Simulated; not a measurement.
**Run report: ZrH₃Cl₃O, molecular dynamics (part 1 of 5)**

The run: molecular dynamics of ZrH₃Cl₃O. Method and program: RKS CAM-B3LYP/def2-SVP.

It belongs to a series of runs on one base structure; here: dynamics from the highest image of the converged band. Figures and captions count atoms from 1; the log counts them from 0 in places.

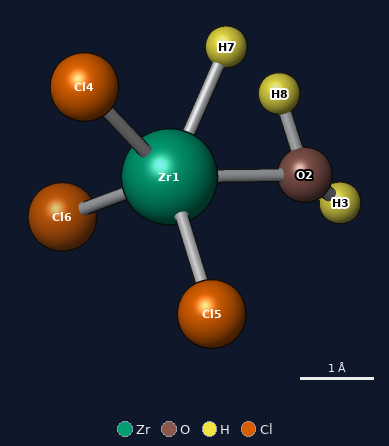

Figure 1. The structure as given in the input (ball-and-stick view, seen at a tilt; atoms are numbered from 1 in the order of the input). Sticks mark near contacts. Bond lengths as drawn: Cl–Zr 2.33 to 2.35 Å, H–O 0.97 to 1.18 Å, H–Zr 2.02 Å and O–Zr 2.12 Å.

Summary

```csv
quantity,value
outcome,finished
mean temperature over the second half,1719 K
trajectory,"200 steps, 100 fs"
ensemble,nve
temperature in the input,300.0 K
time step,0.5 fs
potential energy (last step),−40937.6344 eV
mean-field energy (last step),−40937.6344 eV
largest force (length of the vector) (last step),3.415 eV/Å
hardware,"4 threads of Arm Neoverse V2, 24 GiB of memory available, shared host"
wall time,7.3 min (CPU time 27 min)
peak memory,0.36 GiB
```

So short a trajectory is not equilibrated.

Input
```yaml
crystal:
  periodic: [false, false, false]
  atoms:
    - { symbol: Zr, position_ang: [0.171985, -0.217645, -0.035886] }
    - { symbol: O, position_ang: [-0.295498, -0.365769, 2.026039] }
    - { symbol: H, position_ang: [-1.007532, -0.581327, 2.640922] }
    - { symbol: Cl, position_ang: [2.053531, 0.00874, -1.418658] }
    - { symbol: Cl, position_ang: [-0.74283, 1.942279, -0.189909] }
    - { symbol: Cl, position_ang: [-1.242852, -1.797322, -0.99918] }
    - { symbol: H, position_ang: [1.444416, -1.244801, 1.150607] }
    - { symbol: H, position_ang: [0.678482, -1.012056, 1.863868] }
basis:
  gaussian: { orbitals: def2-SVP }
hamiltonian:
  xc: cam_b3lyp
md:
  timestep: 0.5
  n_steps: 200
  ensemble: nve
  temperature: 300.0
  initial_velocities: maxwell_boltzmann
  seed: 11379
```

Launched with:
```bash
dft run input.yaml --threads 4 --pin off --max-ram 5120MiB --backend cpu --events-out ev --progress --plain --runs-dir out
```

Output
```
Engine: dft, aarch64-unknown-linux-gnu
Functional definition: CAM-B3LYP
  parameter alpha = 0.19
  parameter beta = 0.46
  parameter omega = 0.33/bohr
  parameter ac = 0.81
  exchange = (1 - alpha - beta)*b88_x + beta*b88_x_sr(omega) + alpha*exact_x + beta*exact_x_lr(omega)
  correlation = (1 - ac)*vwn5_c + ac*lyp_c
1172 factors; integrals over basis functions are off by at most 2.6e-4 eV
362 factors; integrals over basis functions are off by at most 1.1e-6 eV
mean field evaluation 1: about -40931.4863 eV, gradient 4.9e1 eV
mean field evaluation 2: about -40922.3906 eV, gradient 8.5e1 eV
mean field evaluation 4: about -40936.4606 eV, gradient 2.2e0 eV
mean field evaluation 8: about -40936.4721 eV, gradient 5.3e-2 eV
mean field -40936.47208692 eV, -1504.3876014571 hartree, gradient 7.3e-5 eV, S^2 0.000000; 0 other end points of the search recorded, 0 dependent functions left out
the calculation of the forces begins
reference -40936.47225659 eV, -1504.3876076921 hartree; 37, 37 occupied and 77, 77 virtual orbitals, 1172 factors
md step     0: t =     0.00 fs  T =   300.0 K  F+E_penalty+E_count = -40936.47208692 eV  E_kin = 0.232668 eV  conserved = -40936.23941893 eV  (26 SCF iters)
these checks for a lower state are left out or cut short: starts, cluster_reference, orbital_swaps, neighbouring_geometries, increment
1172 factors; integrals over basis functions are off by at most 2.6e-4 eV
362 factors; integrals over basis functions are off by at most 1.1e-6 eV
mean field evaluation 16: about -40936.4685 eV, gradient 9.4e-1 eV
mean field -40936.46791100 eV, -1504.3874479946 hartree, gradient 1.2e-5 eV, S^2 0.000000; 0 other end points of the search recorded, 0 dependent functions left out
the calculation of the forces begins
reference -40936.46808065 eV, -1504.3874542291 hartree; 37, 37 occupied and 77, 77 virtual orbitals, 1172 factors
md step     1: t =     0.50 fs  T =   294.7 K  F+E_penalty+E_count = -40936.46791100 eV  E_kin = 0.228576 eV  conserved = -40936.23933502 eV  (31 SCF iters)
[... from here on the SCF iterations and repeated set-up lines of each step are left out, up to the last step ...]
md step     2: t =     1.00 fs  T =   281.0 K  F+E_penalty+E_count = -40936.45697223 eV  E_kin = 0.217897 eV  conserved = -40936.23907530 eV  (32 SCF iters)
md step     3: t =     1.50 fs  T =   263.8 K  F+E_penalty+E_count = -40936.44332861 eV  E_kin = 0.204562 eV  conserved = -40936.23876680 eV  (32 SCF iters)
md step     4: t =     2.00 fs  T =   249.0 K  F+E_penalty+E_count = -40936.43172376 eV  E_kin = 0.193139 eV  conserved = -40936.23858477 eV  (32 SCF iters)
md step     5: t =     2.50 fs  T =   240.3 K  F+E_penalty+E_count = -40936.42495946 eV  E_kin = 0.186336 eV  conserved = -40936.23862336 eV  (32 SCF iters)
md step     6: t =     3.00 fs  T =   236.8 K  F+E_penalty+E_count = -40936.42250538 eV  E_kin = 0.183687 eV  conserved = -40936.23881816 eV  (32 SCF iters)
md step     7: t =     3.50 fs  T =   235.2 K  F+E_penalty+E_count = -40936.42142836 eV  E_kin = 0.182419 eV  conserved = -40936.23900981 eV  (32 SCF iters)
md step     8: t =     4.00 fs  T =   231.7 K  F+E_penalty+E_count = -40936.41876750 eV  E_kin = 0.179696 eV  conserved = -40936.23907127 eV  (32 SCF iters)
md step     9: t =     4.50 fs  T =   225.0 K  F+E_penalty+E_count = -40936.41349140 eV  E_kin = 0.174511 eV  conserved = -40936.23898008 eV  (31 SCF iters)
md step    10: t =     5.00 fs  T =   216.8 K  F+E_penalty+E_count = -40936.40691287 eV  E_kin = 0.168111 eV  conserved = -40936.23880160 eV  (30 SCF iters)
md step    11: t =     5.50 fs  T =   210.3 K  F+E_penalty+E_count = -40936.40175017 eV  E_kin = 0.163121 eV  conserved = -40936.23862888 eV  (31 SCF iters)
md step    12: t =     6.00 fs  T =   209.1 K  F+E_penalty+E_count = -40936.40068727 eV  E_kin = 0.162150 eV  conserved = -40936.23853770 eV  (31 SCF iters)
md step    13: t =     6.50 fs  T =   214.8 K  F+E_penalty+E_count = -40936.40515419 eV  E_kin = 0.166587 eV  conserved = -40936.23856741 eV  (26 SCF iters)
md step    14: t =     7.00 fs  T =   226.9 K  F+E_penalty+E_count = -40936.41467832 eV  E_kin = 0.175961 eV  conserved = -40936.23871732 eV  (30 SCF iters)
md step    15: t =     7.50 fs  T =   242.3 K  F+E_penalty+E_count = -40936.42689990 eV  E_kin = 0.187954 eV  conserved = -40936.23894606 eV  (30 SCF iters)
md step    16: t =     8.00 fs  T =   256.7 K  F+E_penalty+E_count = -40936.43825121 eV  E_kin = 0.199076 eV  conserved = -40936.23917477 eV  (27 SCF iters)
md step    17: t =     8.50 fs  T =   265.5 K  F+E_penalty+E_count = -40936.44522423 eV  E_kin = 0.205921 eV  conserved = -40936.23930338 eV  (30 SCF iters)
md step    18: t =     9.00 fs  T =   266.5 K  F+E_penalty+E_count = -40936.44594064 eV  E_kin = 0.206691 eV  conserved = -40936.23924957 eV  (30 SCF iters)
md step    19: t =     9.50 fs  T =   260.9 K  F+E_penalty+E_count = -40936.44137713 eV  E_kin = 0.202367 eV  conserved = -40936.23901012 eV  (30 SCF iters)
md step    20: t =    10.00 fs  T =   253.5 K  F+E_penalty+E_count = -40936.43533950 eV  E_kin = 0.196642 eV  conserved = -40936.23869765 eV  (30 SCF iters)
md step    21: t =    10.50 fs  T =   250.4 K  F+E_penalty+E_count = -40936.43270420 eV  E_kin = 0.194212 eV  conserved = -40936.23849218 eV  (30 SCF iters)
md step    22: t =    11.00 fs  T =   255.6 K  F+E_penalty+E_count = -40936.43671139 eV  E_kin = 0.198198 eV  conserved = -40936.23851346 eV  (30 SCF iters)
md step    23: t =    11.50 fs  T =   268.8 K  F+E_penalty+E_count = -40936.44720275 eV  E_kin = 0.208480 eV  conserved = -40936.23872299 eV  (30 SCF iters)
md step    24: t =    12.00 fs  T =   286.5 K  F+E_penalty+E_count = -40936.46119350 eV  E_kin = 0.222230 eV  conserved = -40936.23896307 eV  (30 SCF iters)
md step    25: t =    12.50 fs  T =   304.5 K  F+E_penalty+E_count = -40936.47522774 eV  E_kin = 0.236143 eV  conserved = -40936.23908448 eV  (30 SCF iters)
md step    26: t =    13.00 fs  T =   320.6 K  F+E_penalty+E_count = -40936.48766638 eV  E_kin = 0.248632 eV  conserved = -40936.23903478 eV  (30 SCF iters)
md step    27: t =    13.50 fs  T =   336.2 K  F+E_penalty+E_count = -40936.49956755 eV  E_kin = 0.260717 eV  conserved = -40936.23885063 eV  (30 SCF iters)
md step    28: t =    14.00 fs  T =   355.3 K  F+E_penalty+E_count = -40936.51414972 eV  E_kin = 0.275538 eV  conserved = -40936.23861158 eV  (30 SCF iters)
md step    29: t =    14.50 fs  T =   383.1 K  F+E_penalty+E_count = -40936.53550119 eV  E_kin = 0.297093 eV  conserved = -40936.23840777 eV  (30 SCF iters)
md step    30: t =    15.00 fs  T =   423.9 K  F+E_penalty+E_count = -40936.56706690 eV  E_kin = 0.328737 eV  conserved = -40936.23832963 eV  (30 SCF iters)
md step    31: t =    15.50 fs  T =   479.3 K  F+E_penalty+E_count = -40936.61016622 eV  E_kin = 0.371718 eV  conserved = -40936.23844816 eV  (30 SCF iters)
md step    32: t =    16.00 fs  T =   546.9 K  F+E_penalty+E_count = -40936.66291682 eV  E_kin = 0.424149 eV  conserved = -40936.23876736 eV  (30 SCF iters)
md step    33: t =    16.50 fs  T =   620.3 K  F+E_penalty+E_count = -40936.72026305 eV  E_kin = 0.481077 eV  conserved = -40936.23918579 eV  (30 SCF iters)
md step    34: t =    17.00 fs  T =   691.3 K  F+E_penalty+E_count = -40936.77562634 eV  E_kin = 0.536107 eV  conserved = -40936.23951938 eV  (28 SCF iters)
md step    35: t =    17.50 fs  T =   753.2 K  F+E_penalty+E_count = -40936.82375912 eV  E_kin = 0.584160 eV  conserved = -40936.23959868 eV  (30 SCF iters)
md step    36: t =    18.00 fs  T =   804.5 K  F+E_penalty+E_count = -40936.86332091 eV  E_kin = 0.623939 eV  conserved = -40936.23938153 eV  (30 SCF iters)
md step    37: t =    18.50 fs  T =   849.0 K  F+E_penalty+E_count = -40936.89748439 eV  E_kin = 0.658483 eV  conserved = -40936.23900129 eV  (30 SCF iters)
md step    38: t =    19.00 fs  T =   893.8 K  F+E_penalty+E_count = -40936.93189742 eV  E_kin = 0.693203 eV  conserved = -40936.23869460 eV  (30 SCF iters)
md step    39: t =    19.50 fs  T =   944.5 K  F+E_penalty+E_count = -40936.97112622 eV  E_kin = 0.732485 eV  conserved = -40936.23864172 eV  (34 SCF iters)
md step    40: t =    20.00 fs  T =  1002.0 K  F+E_penalty+E_count = -40937.01593646 eV  E_kin = 0.777084 eV  conserved = -40936.23885200 eV  (34 SCF iters)
md step    41: t =    20.50 fs  T =  1062.3 K  F+E_penalty+E_count = -40937.06310298 eV  E_kin = 0.823912 eV  conserved = -40936.23919118 eV  (34 SCF iters)
md step    42: t =    21.00 fs  T =  1119.1 K  F+E_penalty+E_count = -40937.10740001 eV  E_kin = 0.867905 eV  conserved = -40936.23949550 eV  (34 SCF iters)
md step    43: t =    21.50 fs  T =  1166.3 K  F+E_penalty+E_count = -40937.14414378 eV  E_kin = 0.904498 eV  conserved = -40936.23964615 eV  (35 SCF iters)
md step    44: t =    22.00 fs  T =  1201.1 K  F+E_penalty+E_count = -40937.17112805 eV  E_kin = 0.931555 eV  conserved = -40936.23957294 eV  (35 SCF iters)
md step    45: t =    22.50 fs  T =  1225.5 K  F+E_penalty+E_count = -40937.18973148 eV  E_kin = 0.950467 eV  conserved = -40936.23926463 eV  (34 SCF iters)
md step    46: t =    23.00 fs  T =  1245.7 K  F+E_penalty+E_count = -40937.20494535 eV  E_kin = 0.966116 eV  conserved = -40936.23882913 eV  (34 SCF iters)
md step    47: t =    23.50 fs  T =  1270.0 K  F+E_penalty+E_count = -40937.22351344 eV  E_kin = 0.984995 eV  conserved = -40936.23851888 eV  (35 SCF iters)
md step    48: t =    24.00 fs  T =  1304.2 K  F+E_penalty+E_count = -40937.25006510 eV  E_kin = 1.011486 eV  conserved = -40936.23857930 eV  (35 SCF iters)
md step    49: t =    24.50 fs  T =  1346.8 K  F+E_penalty+E_count = -40937.28353390 eV  E_kin = 1.044520 eV  conserved = -40936.23901388 eV  (35 SCF iters)
md step    50: t =    25.00 fs  T =  1389.5 K  F+E_penalty+E_count = -40937.31720284 eV  E_kin = 1.077659 eV  conserved = -40936.23954337 eV  (34 SCF iters)
md step    51: t =    25.50 fs  T =  1422.3 K  F+E_penalty+E_count = -40937.34289211 eV  E_kin = 1.103061 eV  conserved = -40936.23983088 eV  (31 SCF iters)
md step    52: t =    26.00 fs  T =  1439.4 K  F+E_penalty+E_count = -40937.35606359 eV  E_kin = 1.116347 eV  conserved = -40936.23971675 eV  (31 SCF iters)
md step    53: t =    26.50 fs  T =  1442.9 K  F+E_penalty+E_count = -40937.35833565 eV  E_kin = 1.119054 eV  conserved = -40936.23928130 eV  (31 SCF iters)
md step    54: t =    27.00 fs  T =  1440.9 K  F+E_penalty+E_count = -40937.35631002 eV  E_kin = 1.117536 eV  conserved = -40936.23877408 eV  (31 SCF iters)
md step    55: t =    27.50 fs  T =  1443.1 K  F+E_penalty+E_count = -40937.35772411 eV  E_kin = 1.119242 eV  conserved = -40936.23848250 eV  (31 SCF iters)
md step    56: t =    28.00 fs  T =  1455.0 K  F+E_penalty+E_count = -40937.36703000 eV  E_kin = 1.128457 eV  conserved = -40936.23857268 eV  (31 SCF iters)
md step    57: t =    28.50 fs  T =  1474.9 K  F+E_penalty+E_count = -40937.38284438 eV  E_kin = 1.143853 eV  conserved = -40936.23899136 eV  (31 SCF iters)
md step    58: t =    29.00 fs  T =  1494.7 K  F+E_penalty+E_count = -40937.39875340 eV  E_kin = 1.159249 eV  conserved = -40936.23950472 eV  (31 SCF iters)
md step    59: t =    29.50 fs  T =  1504.8 K  F+E_penalty+E_count = -40937.40691937 eV  E_kin = 1.167092 eV  conserved = -40936.23982729 eV  (31 SCF iters)
md step    60: t =    30.00 fs  T =  1499.2 K  F+E_penalty+E_count = -40937.40245602 eV  E_kin = 1.162683 eV  conserved = -40936.23977276 eV  (31 SCF iters)
md step    61: t =    30.50 fs  T =  1478.9 K  F+E_penalty+E_count = -40937.38632049 eV  E_kin = 1.146973 eV  conserved = -40936.23934786 eV  (31 SCF iters)
md step    62: t =    31.00 fs  T =  1452.3 K  F+E_penalty+E_count = -40937.36511417 eV  E_kin = 1.126318 eV  conserved = -40936.23879662 eV  (31 SCF iters)
md step    63: t =    31.50 fs  T =  1429.7 K  F+E_penalty+E_count = -40937.34728792 eV  E_kin = 1.108809 eV  conserved = -40936.23847935 eV  (33 SCF iters)
md step    64: t =    32.00 fs  T =  1417.2 K  F+E_penalty+E_count = -40937.33771760 eV  E_kin = 1.099121 eV  conserved = -40936.23859691 eV  (33 SCF iters)
md step    65: t =    32.50 fs  T =  1412.8 K  F+E_penalty+E_count = -40937.33470811 eV  E_kin = 1.095685 eV  conserved = -40936.23902291 eV  (33 SCF iters)
md step    66: t =    33.00 fs  T =  1408.5 K  F+E_penalty+E_count = -40937.33180376 eV  E_kin = 1.092354 eV  conserved = -40936.23944984 eV  (33 SCF iters)
md step    67: t =    33.50 fs  T =  1396.1 K  F+E_penalty+E_count = -40937.32238036 eV  E_kin = 1.082734 eV  conserved = -40936.23964676 eV  (33 SCF iters)
md step    68: t =    34.00 fs  T =  1371.6 K  F+E_penalty+E_count = -40937.30327939 eV  E_kin = 1.063723 eV  conserved = -40936.23955641 eV  (33 SCF iters)
md step    69: t =    34.50 fs  T =  1336.6 K  F+E_penalty+E_count = -40937.27587180 eV  E_kin = 1.036632 eV  conserved = -40936.23923977 eV  (33 SCF iters)
md step    70: t =    35.00 fs  T =  1297.5 K  F+E_penalty+E_count = -40937.24514325 eV  E_kin = 1.006318 eV  conserved = -40936.23882488 eV  (33 SCF iters)
md step    71: t =    35.50 fs  T =  1262.4 K  F+E_penalty+E_count = -40937.21758348 eV  E_kin = 0.979089 eV  conserved = -40936.23849467 eV  (29 SCF iters)
md step    72: t =    36.00 fs  T =  1237.6 K  F+E_penalty+E_count = -40937.19826606 eV  E_kin = 0.959833 eV  conserved = -40936.23843340 eV  (33 SCF iters)
md step    73: t =    36.50 fs  T =  1224.1 K  F+E_penalty+E_count = -40937.18805903 eV  E_kin = 0.949355 eV  conserved = -40936.23870391 eV  (33 SCF iters)
md step    74: t =    37.00 fs  T =  1216.7 K  F+E_penalty+E_count = -40937.18280132 eV  E_kin = 0.943651 eV  conserved = -40936.23915018 eV  (33 SCF iters)
md step    75: t =    37.50 fs  T =  1207.2 K  F+E_penalty+E_count = -40937.17575695 eV  E_kin = 0.936295 eV  conserved = -40936.23946217 eV  (33 SCF iters)
md step    76: t =    38.00 fs  T =  1190.0 K  F+E_penalty+E_count = -40937.16228850 eV  E_kin = 0.922894 eV  conserved = -40936.23939470 eV  (33 SCF iters)
md step    77: t =    38.50 fs  T =  1166.2 K  F+E_penalty+E_count = -40937.14345974 eV  E_kin = 0.904477 eV  conserved = -40936.23898278 eV  (33 SCF iters)
md step    78: t =    39.00 fs  T =  1143.6 K  F+E_penalty+E_count = -40937.12546364 eV  E_kin = 0.886926 eV  conserved = -40936.23853806 eV  (33 SCF iters)
md step    79: t =    39.50 fs  T =  1130.3 K  F+E_penalty+E_count = -40937.11500540 eV  E_kin = 0.876626 eV  conserved = -40936.23837912 eV  (34 SCF iters)
md step    80: t =    40.00 fs  T =  1129.6 K  F+E_penalty+E_count = -40937.11460610 eV  E_kin = 0.876060 eV  conserved = -40936.23854594 eV  (34 SCF iters)
md step    81: t =    40.50 fs  T =  1138.6 K  F+E_penalty+E_count = -40937.12190308 eV  E_kin = 0.883076 eV  conserved = -40936.23882670 eV  (33 SCF iters)
md step    82: t =    41.00 fs  T =  1152.3 K  F+E_penalty+E_count = -40937.13266177 eV  E_kin = 0.893650 eV  conserved = -40936.23901163 eV  (33 SCF iters)
md step    83: t =    41.50 fs  T =  1166.7 K  F+E_penalty+E_count = -40937.14390923 eV  E_kin = 0.904856 eV  conserved = -40936.23905369 eV  (33 SCF iters)
md step    84: t =    42.00 fs  T =  1180.9 K  F+E_penalty+E_count = -40937.15483805 eV  E_kin = 0.915827 eV  conserved = -40936.23901100 eV  (33 SCF iters)
md step    85: t =    42.50 fs  T =  1195.4 K  F+E_penalty+E_count = -40937.16606634 eV  E_kin = 0.927126 eV  conserved = -40936.23894003 eV  (33 SCF iters)
md step    86: t =    43.00 fs  T =  1211.9 K  F+E_penalty+E_count = -40937.17876461 eV  E_kin = 0.939905 eV  conserved = -40936.23885942 eV  (33 SCF iters)
md step    87: t =    43.50 fs  T =  1232.0 K  F+E_penalty+E_count = -40937.19425069 eV  E_kin = 0.955463 eV  conserved = -40936.23878733 eV  (31 SCF iters)
md step    88: t =    44.00 fs  T =  1256.9 K  F+E_penalty+E_count = -40937.21359551 eV  E_kin = 0.974814 eV  conserved = -40936.23878162 eV  (31 SCF iters)
md step    89: t =    44.50 fs  T =  1286.6 K  F+E_penalty+E_count = -40937.23674673 eV  E_kin = 0.997844 eV  conserved = -40936.23890291 eV  (28 SCF iters)
md step    90: t =    45.00 fs  T =  1318.5 K  F+E_penalty+E_count = -40937.26173320 eV  E_kin = 1.022612 eV  conserved = -40936.23912112 eV  (31 SCF iters)
md step    91: t =    45.50 fs  T =  1348.7 K  F+E_penalty+E_count = -40937.28527977 eV  E_kin = 1.046002 eV  conserved = -40936.23927749 eV  (31 SCF iters)
md step    92: t =    46.00 fs  T =  1374.3 K  F+E_penalty+E_count = -40937.30510495 eV  E_kin = 1.065863 eV  conserved = -40936.23924216 eV  (31 SCF iters)
md step    93: t =    46.50 fs  T =  1395.9 K  F+E_penalty+E_count = -40937.32171007 eV  E_kin = 1.082624 eV  conserved = -40936.23908630 eV  (31 SCF iters)
md step    94: t =    47.00 fs  T =  1416.1 K  F+E_penalty+E_count = -40937.33729782 eV  E_kin = 1.098277 eV  conserved = -40936.23902092 eV  (31 SCF iters)
md step    95: t =    47.50 fs  T =  1436.0 K  F+E_penalty+E_count = -40937.35279901 eV  E_kin = 1.113668 eV  conserved = -40936.23913115 eV  (33 SCF iters)
md step    96: t =    48.00 fs  T =  1453.6 K  F+E_penalty+E_count = -40937.36666317 eV  E_kin = 1.127384 eV  conserved = -40936.23927939 eV  (33 SCF iters)
md step    97: t =    48.50 fs  T =  1466.6 K  F+E_penalty+E_count = -40937.37676947 eV  E_kin = 1.137475 eV  conserved = -40936.23929474 eV  (34 SCF iters)
md step    98: t =    49.00 fs  T =  1474.7 K  F+E_penalty+E_count = -40937.38289549 eV  E_kin = 1.143740 eV  conserved = -40936.23915593 eV  (34 SCF iters)
md step    99: t =    49.50 fs  T =  1480.4 K  F+E_penalty+E_count = -40937.38708544 eV  E_kin = 1.148107 eV  conserved = -40936.23897882 eV  (34 SCF iters)
md step   100: t =    50.00 fs  T =  1486.8 K  F+E_penalty+E_count = -40937.39197730 eV  E_kin = 1.153083 eV  conserved = -40936.23889404 eV  (34 SCF iters)
md step   101: t =    50.50 fs  T =  1495.5 K  F+E_penalty+E_count = -40937.39881645 eV  E_kin = 1.159859 eV  conserved = -40936.23895795 eV  (34 SCF iters)
md step   102: t =    51.00 fs  T =  1505.3 K  F+E_penalty+E_count = -40937.40655270 eV  E_kin = 1.167420 eV  conserved = -40936.23913278 eV  (34 SCF iters)
md step   103: t =    51.50 fs  T =  1512.6 K  F+E_penalty+E_count = -40937.41239870 eV  E_kin = 1.173083 eV  conserved = -40936.23931575 eV  (33 SCF iters)
md step   104: t =    52.00 fs  T =  1513.8 K  F+E_penalty+E_count = -40937.41341160 eV  E_kin = 1.174015 eV  conserved = -40936.23939680 eV  (34 SCF iters)
md step   105: t =    52.50 fs  T =  1507.2 K  F+E_penalty+E_count = -40937.40821026 eV  E_kin = 1.168894 eV  conserved = -40936.23931672 eV  (33 SCF iters)
md step   106: t =    53.00 fs  T =  1494.2 K  F+E_penalty+E_count = -40937.39793520 eV  E_kin = 1.158840 eV  conserved = -40936.23909505 eV  (33 SCF iters)
md step   107: t =    53.50 fs  T =  1479.1 K  F+E_penalty+E_count = -40937.38596347 eV  E_kin = 1.147131 eV  conserved = -40936.23883241 eV  (30 SCF iters)
md step   108: t =    54.00 fs  T =  1466.8 K  F+E_penalty+E_count = -40937.37631807 eV  E_kin = 1.137628 eV  conserved = -40936.23869051 eV  (34 SCF iters)
```
